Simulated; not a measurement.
# BaS (001) on Al(100): work function and capacitance, part 2 of 6

How does BaS (001) on Al(100) act as a gate dielectric or work-function layer?

Plane-wave DFT, PBE-D3(BJ), built-in PAW.

So far, work function, upper face (eV): step 2 (the bare metal) 4.35.

## 3. Film on the metal, relaxed, 24 atoms, units 1

System of this step: 1 unit of BaS (001) on Al(100). The cell holds 24 atoms: 20 Al, 2 Ba and 2 S. Its edges and angles: a = 6.390 Å, b = 6.390 Å, c = 26.458 Å, α = 90.0°, β = 90.0°, γ = 90.0°. Regions: metal, 20 atoms (20 Al); film, 4 atoms (2 Ba and 2 S). Vacuum lies along c.

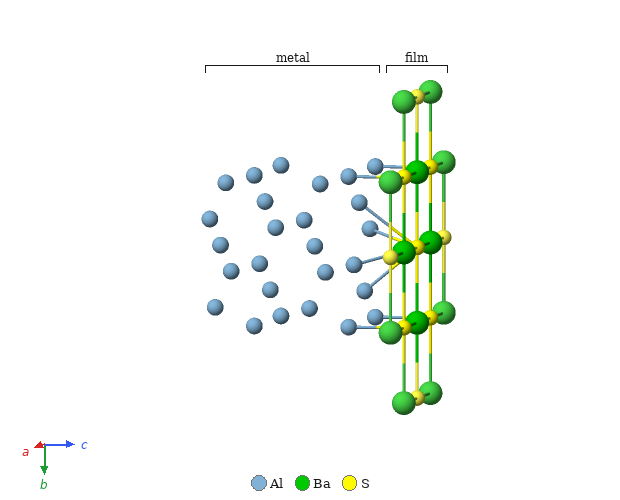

The cell of this step (aluminium light blue, barium green, sulfur yellow). Some periodic images of atoms are drawn too.

The structure is relaxed first, because levels and dipoles at a surface follow the positions of the outer atoms.

input.yaml reads:

```yaml
crystal:
  lattice:
    - [6.3899999975, 0.0, 0.0]
    - [0.0, 6.3899999975, 0.0]
    - [0.0, 0.0, 26.4583507862]
  atoms:
    - { symbol: Al, position: [0.1, 0.7, 0.3401572559] }
    - { symbol: Al, position: [0.3, 0.1, 0.3401572559] }
    - { symbol: Al, position: [0.5, 0.5, 0.3401572559] }
    - { symbol: Al, position: [0.7, 0.9, 0.3401572559] }
    - { symbol: Al, position: [0.9, 0.3, 0.3401572559] }
    - { symbol: Al, position: [0.0, 0.0, 0.416823042] }
    - { symbol: Al, position: [0.2, 0.4, 0.416823042] }
    - { symbol: Al, position: [0.4, 0.8, 0.416823042] }
    - { symbol: Al, position: [0.6, 0.2, 0.416823042] }
    - { symbol: Al, position: [0.8, 0.6, 0.416823042] }
    - { symbol: Al, position: [0.1, 0.7, 0.4934888281] }
    - { symbol: Al, position: [0.3, 0.1, 0.4934888281] }
    - { symbol: Al, position: [0.5, 0.5, 0.4934888281] }
    - { symbol: Al, position: [0.7, 0.9, 0.4934888281] }
    - { symbol: Al, position: [0.9, 0.3, 0.4934888281] }
    - { symbol: Al, position: [0.0, 0.0, 0.5701546143] }
    - { symbol: Al, position: [0.2, 0.4, 0.5701546143] }
    - { symbol: Al, position: [0.4, 0.8, 0.5701546143] }
    - { symbol: Al, position: [0.6, 0.2, 0.5701546143] }
    - { symbol: Al, position: [0.8, 0.6, 0.5701546143] }
    - { symbol: Ba, position: [0.0, 0.5, 0.6598427441] }
    - { symbol: Ba, position: [0.5, 0.0, 0.6598427441] }
    - { symbol: S, position: [0.0, 0.0, 0.6598427441] }
    - { symbol: S, position: [0.5, 0.5, 0.6598427441] }
kpoints:
  mp_grid: { grid: [6, 6, 1] }
hamiltonian:
  xc: pbe
  dispersion: d3bj
scf:
  occupations: { method: fermi_dirac, width: 0.1 }
  convergence: { dr2_threshold: 1.0e-09 }
efield:
  axis: 3
  dipole_correction: true
  ramp_position: 0.97
  ramp_width: 0.06
relax:
  f_tol: 0.01
  max_steps: 90
  constraints: [{ sites: [0, 1, 2, 3, 4, 5, 6, 7, 8, 9] }]
output:
  write_potential: true
  write_density: true
  volumetric_format: npy
```

Command:

```console
$ dft run input.yaml --threads 4 --pin off --max-ram 12288MiB --backend cpu --events-out ev --progress --plain --runs-dir out
```

Numbers of over 12 decimals in the logs are rounded to 6 here.

Output:

```text
[...]
Crystal: 24 atoms, lattice volume = 1080.350 Å³
Basis set: ecut = 420 eV, 21173 PW (Γ), exchange–correlation on 90×90×360 points (8 copies of the dense FFT grid, shifted against one another)
Bands: 70, of which v1, the nominal top of the filled ones, is band 46 counted from 1 (45 counted from 0)
Symmetry: 4 space group operations
[...]
k-points: 11 of 36
[...]
SCF iter   1: F=—  HF=-24459.665293 eV  |F-HF|=—  |Δ(HF+E_count)|=         —  Δρ=2.48e-3  dr2=1.40e0  ethr=1.77e-3  p=0.301 e·Å  D=5.04e-2 V/Å  ΔV_dip=-1.33 eV  dr2_dipole=5.18e-1  V_vac-E_F(+/−)=2.79/4.13 eV  ⟨swp⟩=12.0  Hψ=5701  notcnv=0  defer=12
[...]
SCF iter   9: F=-24459.618170 eV  HF=-24459.618170 eV  |F-HF|=5.12e-9  |Δ(HF+E_count)|=   3.60e-8  Δρ=2.25e-7  dr2=7.96e-10  ethr=1.09e-12  p=0.358 e·Å  D=6.00e-2 V/Å  ΔV_dip=-1.59 eV  dr2_dipole=1.29e-12  V_vac-E_F(+/−)=2.74/4.33 eV  ⟨swp⟩=10.3  Hψ=5182  notcnv=0
SCF 1 converged in 9 iterations: F = -24459.618170 eV  dr2 = 7.96e-10
[...]
relax step   1: F+E_penalty+E_count = -24459.61817003 eV  Δ(F+E_penalty+E_count) = +0.000e0 eV  max|allowed force component| = 3.906e0 eV/Å  Δτ_max = 0.0000 Å  (9 SCF iters, accepted)
[...]
SCF iter   9: F=-24461.344588 eV  HF=-24461.344588 eV  |F-HF|=1.27e-9  |Δ(HF+E_count)|=   2.39e-8  Δρ=2.04e-7  dr2=8.79e-10  ethr=1.09e-12  p=0.480 e·Å  D=8.03e-2 V/Å  ΔV_dip=-2.13 eV  dr2_dipole=6.40e-11  V_vac-E_F(+/−)=2.21/4.34 eV  ⟨swp⟩=8.8  Hψ=5478  notcnv=0
SCF 2 converged in 9 iterations: F = -24461.344588 eV  dr2 = 8.79e-10
relax step   2: F+E_penalty+E_count = -24461.34458822 eV  Δ(F+E_penalty+E_count) = -1.726e0 eV  max|allowed force component| = 1.317e0 eV/Å  Δτ_max = 0.1950 Å  (9 SCF iters, accepted)
[...]
SCF iter  10: F=-24462.001128 eV  HF=-24462.001128 eV  |F-HF|=1.16e-10  |Δ(HF+E_count)|=   2.07e-9  Δρ=6.72e-8  dr2=7.56e-11  ethr=1.09e-12  p=0.470 e·Å  D=7.88e-2 V/Å  ΔV_dip=-2.08 eV  dr2_dipole=3.36e-14  V_vac-E_F(+/−)=2.28/4.36 eV  ⟨swp⟩=8.5  Hψ=4417  notcnv=0
SCF 3 converged in 10 iterations: F = -24462.001128 eV  dr2 = 7.56e-11
relax step   3: F+E_penalty+E_count = -24462.00112836 eV  Δ(F+E_penalty+E_count) = -6.565e-1 eV  max|allowed force component| = 4.126e-1 eV/Å  Δτ_max = 0.1989 Å  (10 SCF iters, accepted)
[...]
relax step   4: F+E_penalty+E_count = -24462.17712742 eV  Δ(F+E_penalty+E_count) = -1.760e-1 eV  max|allowed force component| = 3.156e-1 eV/Å  Δτ_max = 0.1981 Å  (9 SCF iters, accepted)
[...]
relax step   5: F+E_penalty+E_count = -24462.25949545 eV  Δ(F+E_penalty+E_count) = -8.237e-2 eV  max|allowed force component| = 2.927e-1 eV/Å  Δτ_max = 0.1945 Å  (9 SCF iters, accepted)
[...]
relax step   6: F+E_penalty+E_count = -24462.32909582 eV  Δ(F+E_penalty+E_count) = -6.960e-2 eV  max|allowed force component| = 1.614e-1 eV/Å  Δτ_max = 0.2000 Å  (9 SCF iters, accepted)
[...]
relax step   7: F+E_penalty+E_count = -24462.35997483 eV  Δ(F+E_penalty+E_count) = -3.088e-2 eV  max|allowed force component| = 9.760e-2 eV/Å  Δτ_max = 0.1937 Å  (9 SCF iters, accepted)
[...]
relax step   8: F+E_penalty+E_count = -24462.36704122 eV  Δ(F+E_penalty+E_count) = -7.066e-3 eV  max|allowed force component| = 3.534e-2 eV/Å  Δτ_max = 0.1495 Å  (9 SCF iters, accepted)
SCF iter   1: F=—  HF=-24462.367707 eV  |F-HF|=—  |Δ(HF+E_count)|=         —  Δρ=1.53e-4  dr2=2.25e-3  ethr=1.42e-5  p=0.264 e·Å  D=4.42e-2 V/Å  ΔV_dip=-1.17 eV  dr2_dipole=8.06e-4  V_vac-E_F(+/−)=3.17/4.34 eV  ⟨swp⟩=2.2  Hψ=1463  notcnv=0  defer=29
[...]
SCF iter   7: F=-24462.367302 eV  HF=-24462.367302 eV  |F-HF|=1.52e-9  |Δ(HF+E_count)|=   1.28e-8  Δρ=1.78e-7  dr2=6.94e-10  ethr=1.09e-12  p=0.274 e·Å  D=4.59e-2 V/Å  ΔV_dip=-1.21 eV  dr2_dipole=5.10e-11  V_vac-E_F(+/−)=3.13/4.34 eV  ⟨swp⟩=9.1  Hψ=4691  notcnv=0
SCF 9 converged in 7 iterations: F = -24462.367302 eV  dr2 = 6.94e-10
relax step   9: F+E_penalty+E_count = -24462.36730191 eV  Δ(F+E_penalty+E_count) = -2.607e-4 eV  max|allowed force component| = 4.107e-3 eV/Å  Δτ_max = 0.0179 Å  (7 SCF iters, accepted)
NSCF: frozen V_eff on 11 k-points
the band table was solved once a step of the walk had ended and its energy, with any forces and stress, was formed, with the checks that follow a solve (4833 applications of the Hamiltonian). They found nothing against the state; the energy, forces and stress were not computed again (output.eigenvalues in the input reference)
WARN: The input density's exchange-correlation potential varies sharply where the density is thin. Do not read a vacuum level from v_tot or v_xc, or from such a field of the output density. On a cell that repeats whose density bears no net charge and no dipole along the vacuum's axis use v_es (v_loc + v_h of the components); under efield.dipole_correction with no amplitude use v_es + v_field, which holds any external [...]
SCF converged after 7 iterations
Free energy (F): -24462.367302 eV
[...]
Internal energy: -24462.058090 eV  (E = F + TS)
E sigma→0 (E₀):  -24462.212696 eV
Entropy (-TS):   -0.309212 eV (-12.884 meV/atom)
Fermi energy:    1.171717 eV
Dipole field:    D = 0.045904 V/Å  (p = 0.274064 e·Å, saw-weighted, corrected)
Work function:   Φ+ = 3.1277 eV   Φ− = 4.3423 eV
[...]
--- Forces (eV/Å), atoms counted from 1 ---
  atom   1  Al     0.00004136    -0.01885735    -0.03223708
  atom   2  Al     0.01885735     0.00004136    -0.03223708
  atom   3  Al    -0.00000000     0.00000000     0.03427897
  atom   4  Al    -0.01885735    -0.00004136    -0.03223708
  atom   5  Al    -0.00004136     0.01885735    -0.03223708
  atom   6  Al     0.00000000     0.00000000     0.07566099
  atom   7  Al     0.01157027     0.08237541     0.00622998
  atom   8  Al     0.08237541    -0.01157027     0.00622998
  atom   9  Al    -0.08237541     0.01157027     0.00622998
  atom  10  Al    -0.01157027    -0.08237541     0.00622998
  atom  11  Al    -0.00100347     0.00021268    -0.00040455
  atom  12  Al    -0.00021268    -0.00100347    -0.00040455
  atom  13  Al     0.00000000    -0.00000000    -0.00231063
  atom  14  Al     0.00021268     0.00100347    -0.00040455
  atom  15  Al     0.00100347    -0.00021268    -0.00040455
  atom  16  Al     0.00000000    -0.00000000    -0.00147020
  atom  17  Al    -0.00060990     0.00134679    -0.00074712
  atom  18  Al     0.00134679     0.00060990    -0.00074712
  atom  19  Al    -0.00134679    -0.00060990    -0.00074712
  atom  20  Al     0.00060990    -0.00134679    -0.00074712
  atom  21  Ba     0.00000000    -0.00000000    -0.00205702
  atom  22  Ba     0.00000000    -0.00000000    -0.00205702
  atom  23  S     -0.00000000    -0.00000000     0.00410744
  atom  24  S     -0.00000000     0.00000000     0.00248570
  max |Σ_I F_I| component: 3.18e-6 eV/Å
--- Band table (eV; the first three rows and the last of 11) ---
  k-point 0: bands = [... 42 lower, 0.1508, 0.1508, 0.6131, 0.9958, 0.9958, 1.0201, 1.2289, 2.1130, ... 20 higher]
  k-point 1: bands = [... 42 lower, 0.1541, 0.2795, 0.3287, 0.6319, 1.2729, 1.6491, 1.9774, 2.1342, ... 20 higher]
  k-point 2: bands = [... 42 lower, 0.4965, 0.5874, 0.9979, 1.0834, 1.1437, 1.5475, 1.6339, 1.8739, ... 20 higher]
  k-point 10: bands = [... 42 lower, 0.5781, 0.6508, 0.7401, 0.7401, 0.8361, 0.8361, 1.1805, 1.3468, ... 20 higher]
--- Relaxed structure (9 steps of the walk, 9 accepted, 0 SCFs on fresh bases) ---
  F+E_penalty+E_count = -24462.36730191 eV   max|allowed force component| = 4.107e-3 eV/Å
  atoms:
    - { symbol: Al, position: [0.100000, 0.7, 0.3401572559] }
    - { symbol: Al, position: [0.3, 0.100000, 0.3401572559] }
    - { symbol: Al, position: [0.5, 0.5, 0.3401572559] }
    - { symbol: Al, position: [0.7, 0.9, 0.3401572559] }
    - { symbol: Al, position: [0.9, 0.3, 0.3401572559] }
    - { symbol: Al, position: [0.0, 0.0, 0.416823042] }
    - { symbol: Al, position: [0.200000, 0.400000, 0.416823042] }
    - { symbol: Al, position: [0.400000, 0.800000, 0.416823042] }
    - { symbol: Al, position: [0.6, 0.200000, 0.416823042] }
    - { symbol: Al, position: [0.800000, 0.6, 0.416823042] }
    - { symbol: Al, position: [0.096998, 0.701306, 0.492241] }
    - { symbol: Al, position: [0.298694, 0.096998, 0.492241] }
    - { symbol: Al, position: [0.5, 0.5, 0.491885] }
    - { symbol: Al, position: [0.701306, 0.903002, 0.492241] }
    - { symbol: Al, position: [0.903002, 0.298694, 0.492241] }
    - { symbol: Al, position: [0, 0, 0.594559] }
    - { symbol: Al, position: [0.200320, 0.387187, 0.566562] }
    - { symbol: Al, position: [0.387187, 0.799680, 0.566562] }
    - { symbol: Al, position: [0.612813, 0.200320, 0.566562] }
    - { symbol: Al, position: [0.799680, 0.612813, 0.566562] }
    - { symbol: Ba, position: [0, 0.5, 0.688019] }
    - { symbol: Ba, position: [0.5, 0, 0.688019] }
    - { symbol: S, position: [0, 0, 0.683613] }
    - { symbol: S, position: [0.5, 0.5, 0.701488] }
```

Wall time 3.4 min (4 threads of Arm Neoverse V1, shared host); peak memory 2.2 GiB.

Relaxation path:

```tsv
step	energy less that of the first step (eV)	largest force component (eV/Å)
1	0.0000	3.9062
2	-1.7264	1.3171
3	-2.3830	0.4126
4	-2.5590	0.3156
5	-2.6413	0.2927
6	-2.7109	0.1614
7	-2.7418	0.0976
8	-2.7489	0.0353
9	-2.7491	0.0041
```

Forces are held to the 4 operations that the run works with; a distortion that breaks them can't arise in this run.

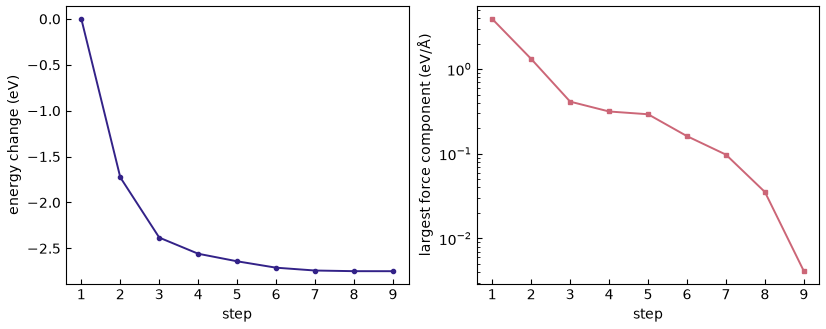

Energy and largest force along the relaxation.

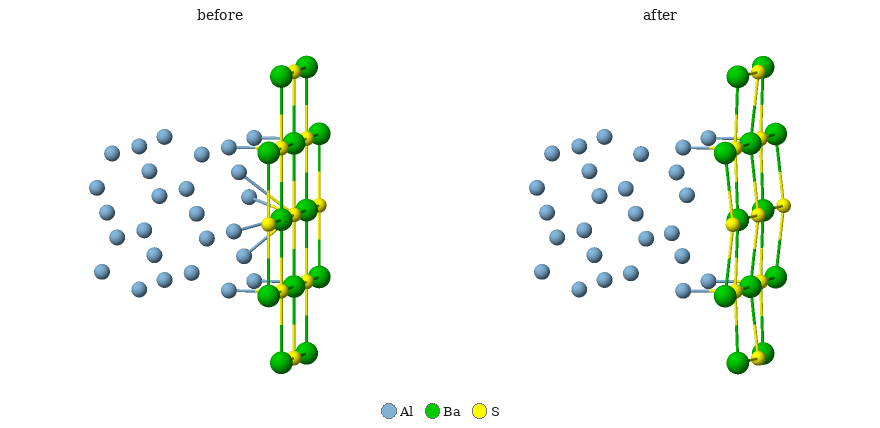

Before and after, at one scale.

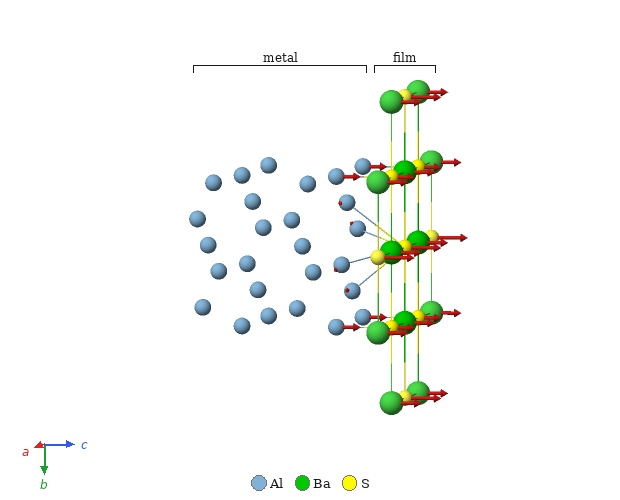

Displacements in the relaxation, exaggerated; the longest in the cell stands for 1.10 Å. Some periodic images of atoms are drawn too.

The atoms that moved most (Å):

```tsv
atom	dx	dy	dz	length
S24	0.000	0.000	1.102	1.102
Ba21	0.000	0.000	0.746	0.746
Ba22	0.000	0.000	0.746	0.746
Al16	0.000	0.000	0.646	0.646
S23	0.000	0.000	0.629	0.629
Al19	0.082	0.002	-0.095	0.125
Al20	-0.002	0.082	-0.095	0.125
Al17	0.002	-0.082	-0.095	0.125
```

This step gave:

```yaml
energy_at_zero_smearing: -24462.2127 eV
work_function_upper_face: 3.128 eV
work_function_lower_face: 4.342 eV
dipole_along_the_normal: 0.2741 e·Å
step_between_the_vacuum_levels: -1.215 eV
```

Running mean over 2.028 and then 3.195 Å of the planar mean; the ramp of the sawtooth is left out. Electron's electrostatic potential energy less the Fermi level against z:

```tsv
z (Å)	electron's electrostatic potential energy less the Fermi level (eV)
4	4.34
6	3.92
8	-0.361
10	-4.35
12	-4.64
14	-4.18
16	-2.50
18	-3.46
20	0.167
22	3.06
```

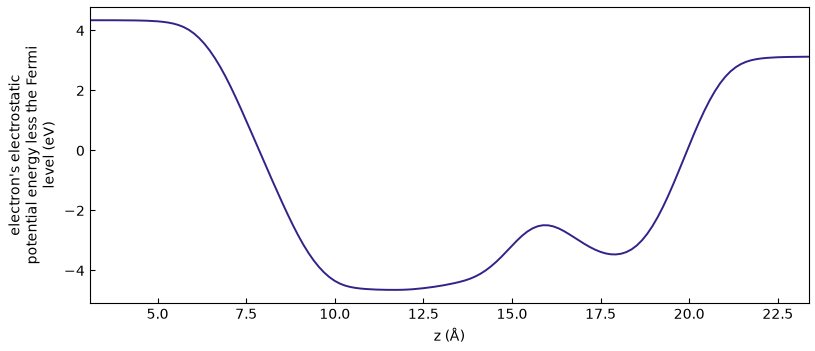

Electron's electrostatic potential energy less the Fermi level against z.

The relaxation took 9 steps and lowered the energy by 2.7 eV; the largest force on the free atoms ends at 0.0041 eV/Å.

The work function is now 3.13 eV, -1.23 eV from the bare metal.

## 4. Atoms held, 24 atoms, units 1, field 0.1 V/Å

A sawtooth potential applies the field, turning back in the middle of the vacuum. With the dipole correction the typed value is the field outside the slab. The induced dipole is small, so the SCF threshold is tight.

input.yaml reads:

```yaml
crystal:
  lattice:
    - [6.3899999975, 0.0, 0.0]
    - [0.0, 6.3899999975, 0.0]
    - [0.0, 0.0, 26.4583507862]
  atoms:
    - { symbol: Al, position: [0.1, 0.7, 0.3401572559] }
    - { symbol: Al, position: [0.3, 0.1, 0.3401572559] }
    - { symbol: Al, position: [0.5, 0.5, 0.3401572559] }
    - { symbol: Al, position: [0.7, 0.9, 0.3401572559] }
    - { symbol: Al, position: [0.9, 0.3, 0.3401572559] }
    - { symbol: Al, position: [0.0, 0.0, 0.416823042] }
    - { symbol: Al, position: [0.2, 0.4, 0.416823042] }
    - { symbol: Al, position: [0.4, 0.8, 0.416823042] }
    - { symbol: Al, position: [0.6, 0.2, 0.416823042] }
    - { symbol: Al, position: [0.8, 0.6, 0.416823042] }
    - { symbol: Al, position: [0.0969982279, 0.7013062054, 0.4922410521] }
    - { symbol: Al, position: [0.2986937946, 0.0969982279, 0.4922410521] }
    - { symbol: Al, position: [0.5, 0.5, 0.4918847318] }
    - { symbol: Al, position: [0.7013062054, 0.9030017721, 0.4922410521] }
    - { symbol: Al, position: [0.9030017721, 0.2986937946, 0.4922410521] }
    - { symbol: Al, position: [0.0, 0.0, 0.5945590953] }
    - { symbol: Al, position: [0.2003195709, 0.3871867874, 0.5665624283] }
    - { symbol: Al, position: [0.3871867874, 0.7996804291, 0.5665624283] }
    - { symbol: Al, position: [0.6128132126, 0.2003195709, 0.5665624283] }
    - { symbol: Al, position: [0.7996804291, 0.6128132126, 0.5665624283] }
    - { symbol: Ba, position: [0.0, 0.5, 0.6880194543] }
    - { symbol: Ba, position: [0.5, 0.0, 0.6880194543] }
    - { symbol: S, position: [0.0, 0.0, 0.683612824] }
    - { symbol: S, position: [0.5, 0.5, 0.7014879075] }
kpoints:
  mp_grid: { grid: [6, 6, 1] }
hamiltonian:
  xc: pbe
  dispersion: d3bj
scf:
  occupations: { method: fermi_dirac, width: 0.1 }
  convergence: { dr2_threshold: 1.0e-10 }
efield:
  axis: 3
  dipole_correction: true
  ramp_position: 0.97
  ramp_width: 0.06
  amplitude: 0.1
output:
  write_potential: true
  write_density: true
  volumetric_format: npy
```

Output:

```text
[...]
Crystal: 24 atoms, lattice volume = 1080.350 Å³
Basis set: ecut = 420 eV, 21173 PW (Γ)
Bands: 70, of which v1, the nominal top of the filled ones, is band 46 counted from 1 (45 counted from 0)
Symmetry: 4 space group operations
[...]
k-points: 11 of 36
[...]
SCF iter   1: F=—  HF=-24466.459024 eV  |F-HF|=—  |Δ(HF+E_count)|=         —  Δρ=1.95e-2  dr2=2.31e1  ethr=3.10e-3  p=0.286 e·Å  D=4.79e-2 V/Å  ΔV_dip=-1.27 eV  dr2_dipole=7.18e-1  V_vac-E_F(+/−)=7.10/5.94 eV  ⟨swp⟩=12.0  Hψ=5201  notcnv=0  defer=14
[...]
SCF iter  13: F=-24462.408840 eV  HF=-24462.408840 eV  |F-HF|=7.28e-12  |Δ(HF+E_count)|=  6.18e-11  Δρ=1.83e-8  dr2=7.05e-12  ethr=1.00e-12  p=0.551 e·Å  D=9.22e-2 V/Å  ΔV_dip=-2.44 eV  dr2_dipole=4.26e-13  V_vac-E_F(+/−)=3.67/3.69 eV  ⟨swp⟩=2.9  Hψ=1343  notcnv=0
SCF 1 converged in 13 iterations: F = -24462.408840 eV  dr2 = 7.05e-12
[...]
SCF converged after 13 iterations
Free energy (F): -24462.408840 eV
[...]
Internal energy: -24462.099475 eV  (E = F + TS)
E sigma→0 (E₀):  -24462.254157 eV
Entropy (-TS):   -0.309365 eV (-12.890 meV/atom)
Fermi energy:    1.180574 eV
Dipole field:    D = 0.092228 V/Å  (p = 0.550634 e·Å, saw-weighted, corrected)
Work function:   not extracted (applied field tilts the vacuum); planar V_es + V_field profile in the machine report
[...]
--- Band table (eV; the first three rows and the last of 11) ---
  k-point 0: bands = [... 42 lower, 0.1621, 0.1621, 0.6233, 1.0051, 1.0051, 1.0291, 1.2375, 2.1214, ... 20 higher]
  k-point 1: bands = [... 42 lower, 0.1632, 0.2889, 0.3386, 0.6416, 1.2822, 1.6564, 1.9887, 2.1433, ... 20 higher]
  k-point 2: bands = [... 42 lower, 0.5066, 0.5945, 1.0071, 1.0925, 1.1527, 1.5570, 1.6426, 1.8813, ... 20 higher]
  k-point 10: bands = [... 42 lower, 0.5882, 0.6596, 0.7469, 0.7469, 0.8428, 0.8428, 1.1928, 1.3544, ... 20 higher]
```

Wall time 48 s (4 threads); peak memory 2.3 GiB; 3.1 min of CPU time.

Numbers from this step:

```yaml
energy_at_zero_smearing: -24462.2542 eV
dipole_along_the_normal: 0.5506 e·Å
```

The dipole is 0.551 e·Å.

(Part 2 of 6 ends here.)

[Logs are printed without paths, hosts, clocks, repeated set-up lines and the standing remarks that a program may print on its own settings, such as how far it seeks lower states.]

[Hosts, paths, dates, database ids (printed as entryN), source tags and the programs' standing remarks are cut or masked in the printed files.]

[Maps of the electrostatic potential energy from the program leave out the sawtooth potential of an applied field or a dipole correction, so their vacuum need not be flat; planar profiles and work functions include it.]
